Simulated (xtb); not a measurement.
AlBNH₃BrF: geometry relaxation (part 1 of 4)

- system: AlBNH₃BrF
- method: GFN2-xTB (xtb 6.7.1)

The geometry: force field.

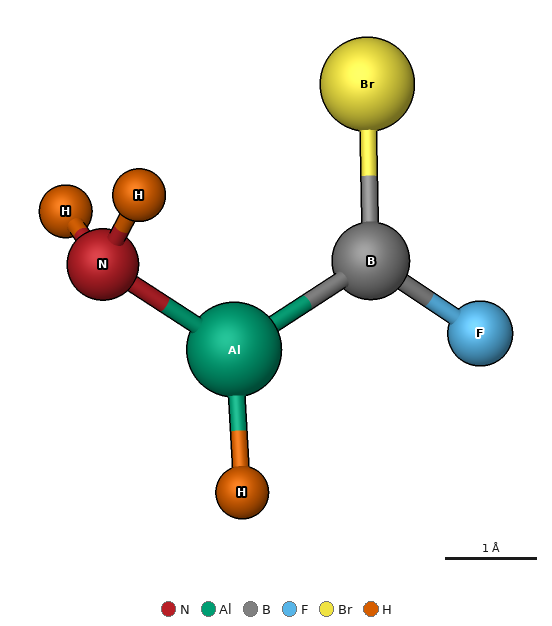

The structure as given in the input (ball-and-stick view, seen at a tilt). Sticks mark near contacts. Bond lengths as drawn: Al–B 2.06 Å, Al–H 1.60 Å, Al–N 1.86 Å, B–Br 1.98 Å, B–F 1.55 Å and H–N 1.07 to 1.09 Å.

**The input (input.xyz)**
```
8
AlBBrFH3N
N     -1.61520    -0.54650     0.70530
Al     0.22630    -0.68640     0.51900
B      1.24050     0.59420    -0.73600
F      2.77900     0.47110    -0.86140
Br     0.29960     2.00490    -1.75450
H     -2.06310    -0.57150    -0.26910
H     -1.81670     0.47940     1.01430
H      1.04170    -1.80230     1.32660
```

Command:
```bash
xtb --ohess --json --gfn 2 -- input.xyz > input.out 2> xtb.err
```

**The program's output**
```
* xtb version 6.7.1
   ID    Z sym.   atoms
    1    7 N      1
    2   13 Al     2
    3    5 B      3
    4    9 F      4
    5   35 Br     5
    6    1 H      6-8

           -------------------------------------------------
          |                Calculation Setup                |
           -------------------------------------------------

          program call               : xtb --ohess --json --gfn 2 -- input.xyz
          coordinate file            : input.xyz
          omp threads                :                     1

           -------------------------------------------------
          |                 G F N 2 - x T B                 |
           -------------------------------------------------

      * Hamiltonian:
        H0-scaling (s, p, d)           1.850000    2.230000    2.230000
        zeta-weighting                 0.500000
      * Dispersion:
        s8                             2.700000
        a1                             0.520000
        a2                             5.000000
        s9                             5.000000
      * Repulsion:
        kExp                           1.500000    1.000000
        rExp                           1.000000
      * Coulomb:
        alpha                          2.000000
        third order                    shell-resolved
        anisotropic                    true
        a3                             3.000000
        a5                             4.000000
        cn-shift                       1.200000
        cn-exp                         4.000000
        max-rad                        5.000000

          ...................................................
          :                      SETUP                      :
          :.................................................:
          :  # basis functions                  35          :
          :  # atomic orbitals                  33          :
          :  # shells                           15          :
          :  # electrons                        28          :
          :  max. iterations                   250          :
          :  Hamiltonian                  GFN2-xTB          :
          :  restarted?                      false          :
          :  GBSA solvation                  false          :
          :  PC potential                    false          :
          :  electronic temp.          300.0000000     K    :
          :  accuracy                    1.0000000          :
          :  -> integral cutoff          0.2500000E+02      :
          :  -> integral neglect         0.1000000E-07      :
          :  -> SCF convergence          0.1000000E-05 Eh   :
          :  -> wf. convergence          0.1000000E-03 e    :
          :  Broyden damping             0.4000000          :
          :  net charge                          0          :
          :  unpaired electrons                  0          :
          ...................................................

 iter      E             dE          RMSdq      gap      omega  full diag
   1    -15.3368787 -0.153369E+02  0.182E+01    2.21       0.0  T
   2    -15.2016529  0.135226E+00  0.142E+01    0.70       1.0  T
   3    -15.2832456 -0.815927E-01  0.836E+00    2.64       1.0  T
   4    -15.6303869 -0.347141E+00  0.508E+00    1.59       1.0  T
   5    -15.6390447 -0.865782E-02  0.233E+00    1.75       1.0  T
   6    -15.6371326  0.191212E-02  0.131E+00    2.04       1.0  T
   7    -15.6418035 -0.467091E-02  0.665E-01    1.95       1.0  T
   8    -15.6420246 -0.221092E-03  0.275E-01    1.92       1.0  T
   9    -15.6420645 -0.399060E-04  0.165E-01    1.89       1.0  T
  10    -15.6420893 -0.248217E-04  0.124E-01    1.89       1.0  T
  11    -15.6420987 -0.938067E-05  0.682E-02    1.88       1.0  T
  12    -15.6421047 -0.604997E-05  0.304E-02    1.89       1.2  T
  13    -15.6421051 -0.397174E-06  0.707E-03    1.89       5.0  T
  14    -15.6421053 -0.142500E-06  0.342E-03    1.89      10.3  T
  15    -15.6421053 -0.192614E-08  0.149E-03    1.89      23.8  T
  16    -15.6421053 -0.468495E-08  0.127E-03    1.89      27.8  T
  17    -15.6421053 -0.830543E-09  0.492E-04    1.89      71.9  T
  18    -15.6421053 -0.179206E-09  0.747E-05    1.89     473.3  T

   *** convergence criteria satisfied after 18 iterations ***

         #    Occupation            Energy/Eh            Energy/eV
      -------------------------------------------------------------
         1        2.0000           -0.8543204             -23.2472
       ...           ...                  ...                  ...
         8        2.0000           -0.5049353             -13.7400
         9        2.0000           -0.4857306             -13.2174
        10        2.0000           -0.4599956             -12.5171
        11        2.0000           -0.4566370             -12.4257
        12        2.0000           -0.4436931             -12.0735
        13        2.0000           -0.4062958             -11.0559
        14        2.0000           -0.4022073             -10.9446 (HOMO)
        15                         -0.3326657              -9.0523 (LUMO)
        16                         -0.2274446              -6.1891
        17                         -0.2024860              -5.5099
        18                         -0.1742103              -4.7405
        19                         -0.1395671              -3.7978
       ...                                ...                  ...
        33                          0.9451724              25.7195
      -------------------------------------------------------------
                  HL-Gap            0.0695416 Eh            1.8923 eV
             Fermi-level           -0.3674365 Eh           -9.9985 eV

 SCC (total)                   0 d,  0 h,  0 min,  0.007 sec
 SCC setup                      ...        0 min,  0.000 sec (  1.006%)
 Dispersion                     ...        0 min,  0.000 sec (  0.431%)
 classical contributions        ...        0 min,  0.000 sec (  0.103%)
 integral evaluation            ...        0 min,  0.001 sec ( 11.410%)
 iterations                     ...        0 min,  0.005 sec ( 67.008%)
 molecular gradient             ...        0 min,  0.001 sec ( 18.985%)
 printout                       ...        0 min,  0.000 sec (  0.887%)

         :::::::::::::::::::::::::::::::::::::::::::::::::::::
         ::                     SUMMARY                     ::
         :::::::::::::::::::::::::::::::::::::::::::::::::::::
         :: total energy             -15.594893821390 Eh    ::
         :: gradient norm              0.134269785502 Eh/a0 ::
         :: HOMO-LUMO gap              1.892323432309 eV    ::
         ::.................................................::
         :: SCC energy               -15.642099067693 Eh    ::
         :: -> isotropic ES            0.075017456709 Eh    ::
         :: -> anisotropic ES          0.005692419458 Eh    ::
         :: -> anisotropic XC         -0.014282492270 Eh    ::
         :: -> dispersion             -0.004307090111 Eh    ::
         :: repulsion energy           0.047205246304 Eh    ::
         :: add. restraining           0.000000000000 Eh    ::
         :: total charge              -0.000000000000 e     ::
         :::::::::::::::::::::::::::::::::::::::::::::::::::::

      -----------------------------------------------------------
     |                   =====================                   |
     |                        A N C O P T                        |
     |                   =====================                   |
     |               Approximate Normal Coordinate               |
     |                Rational Function Optimizer                |
      -----------------------------------------------------------

          ...................................................
          :                      SETUP                      :
          :.................................................:
          :   optimization level            normal          :
          :   max. optcycles                   200          :
          :   ANC micro-cycles                  20          :
          :   degrees of freedom                18          :
          :.................................................:
          :   RF solver                   davidson          :
          :   write xtbopt.log                true          :
          :   linear?                        false          :
          :   energy convergence         0.5000000E-05 Eh   :
          :   grad. convergence          0.1000000E-02 Eh/α :
          :   maximum RF displ.          1.0000000          :
          :   Hlow (freq-cutoff)         0.1000000E-01      :
          :   Hmax (freq-cutoff)         5.0000000          :
          :   S6 in model hess.         20.0000000          :
          ...................................................

generating ANC from exact Hessian ...
Using Lindh-Hessian (1995)
 Shifting diagonal of input Hessian by    1.0171926196594339E-002
 Lowest  eigenvalues of input Hessian
    0.010000    0.000000    0.000000    0.000000    0.000000    0.000000
    0.000000    0.010484    0.012489    0.013245    0.014130    0.018432
    0.020511    0.033812    0.059235    0.065082    0.126035    0.157189
 Highest eigenvalues
    0.309068    0.477057    0.622110    0.809421    0.956918    1.010736

........................................................................
.............................. CYCLE    1 ..............................
........................................................................

 iter      E             dE          RMSdq      gap      omega  full diag
   1    -15.6421053 -0.156421E+02  0.193E-05    1.89       0.0  T
   2    -15.6421053 -0.266454E-13  0.121E-05    1.89    2930.7  T
   3    -15.6421053 -0.156319E-12  0.961E-06    1.89    3677.7  T
     SCC iter.                  ...        0 min,  0.001 sec
     gradient                   ...        0 min,  0.001 sec
 * total energy  :   -15.5948938 Eh     change       -0.8114398E-11 Eh
   gradient norm :     0.1342698 Eh/α   predicted     0.0000000E+00 (-100.00%)
   displ. norm   :     0.3585985 α      lambda       -0.3253022E-01
   maximum displ.:     0.2484957 α      in ANC's #8, #12, #16, ...

........................................................................
.............................. CYCLE    2 ..............................
........................................................................

 iter      E             dE          RMSdq      gap      omega  full diag
   1    -15.6825706 -0.156826E+02  0.103E+00    2.30       0.0  T
   2    -15.6831228 -0.552209E-03  0.904E-01    2.30       1.0  T
   3    -15.6831865 -0.637075E-04  0.565E-01    2.33       1.0  T
   4    -15.6829676  0.218902E-03  0.366E-01    2.31       1.0  T
   5    -15.6832061 -0.238477E-03  0.969E-02    2.35       1.0  T
   6    -15.6832328 -0.266522E-04  0.713E-02    2.34       1.0  T
   7    -15.6832379 -0.517796E-05  0.479E-02    2.34       1.0  T
   8    -15.6832400 -0.205126E-05  0.260E-02    2.33       1.4  T
   9    -15.6832405 -0.508186E-06  0.896E-03    2.34       3.9  T
  10    -15.6832405 -0.252469E-07  0.278E-03    2.33      12.7  T
  11    -15.6832405 -0.186928E-08  0.492E-04    2.33      71.9  T
  12    -15.6832405 -0.128699E-09  0.246E-04    2.33     143.5  T
     SCC iter.                  ...        0 min,  0.003 sec
     gradient                   ...        0 min,  0.001 sec
 * total energy  :   -15.6210523 Eh     change       -0.2615849E-01 Eh
   gradient norm :     0.0938697 Eh/α   predicted    -0.1835668E-01 ( -29.83%)
   displ. norm   :     0.4484582 α      lambda       -0.3596783E-01
   maximum displ.:     0.2631706 α      in ANC's #16, #12, #15, ...

........................................................................
.............................. CYCLE    3 ..............................
........................................................................

 iter      E             dE          RMSdq      gap      omega  full diag
   1    -15.7315562 -0.157316E+02  0.219E+00    2.87       0.0  T
   2    -15.7350439 -0.348768E-02  0.138E+00    2.77       1.0  T
   3    -15.7353527 -0.308770E-03  0.843E-01    2.84       1.0  T
   4    -15.7363163 -0.963658E-03  0.456E-01    2.78       1.0  T
   5    -15.7366175 -0.301219E-03  0.180E-01    2.80       1.0  T
   6    -15.7366236 -0.611821E-05  0.144E-01    2.80       1.0  T
   7    -15.7366441 -0.204024E-04  0.781E-02    2.80       1.0  T
   8    -15.7366475 -0.348415E-05  0.506E-02    2.80       1.0  T
   9    -15.7366509 -0.331581E-05  0.933E-03    2.80       3.8  T
  10    -15.7366510 -0.187613E-06  0.385E-03    2.80       9.2  T
  11    -15.7366511 -0.278623E-07  0.966E-04    2.80      36.6  T
  12    -15.7366511 -0.179201E-09  0.519E-04    2.80      68.1  T
     SCC iter.                  ...        0 min,  0.003 sec
     gradient                   ...        0 min,  0.001 sec
 * total energy  :   -15.6266534 Eh     change       -0.5601078E-02 Eh
   gradient norm :     0.1354230 Eh/α   predicted    -0.2160075E-01 ( 285.65%)
   displ. norm   :     0.2405119 α      lambda       -0.2517200E-01
   maximum displ.:     0.1239521 α      in ANC's #16, #7, #14, ...

........................................................................
.............................. CYCLE    4 ..............................
........................................................................
```

The xtb run behind this (8 atoms in its input) took 0.33 s of wall time on one thread of Arm Neoverse V1. The host was shared with other jobs.
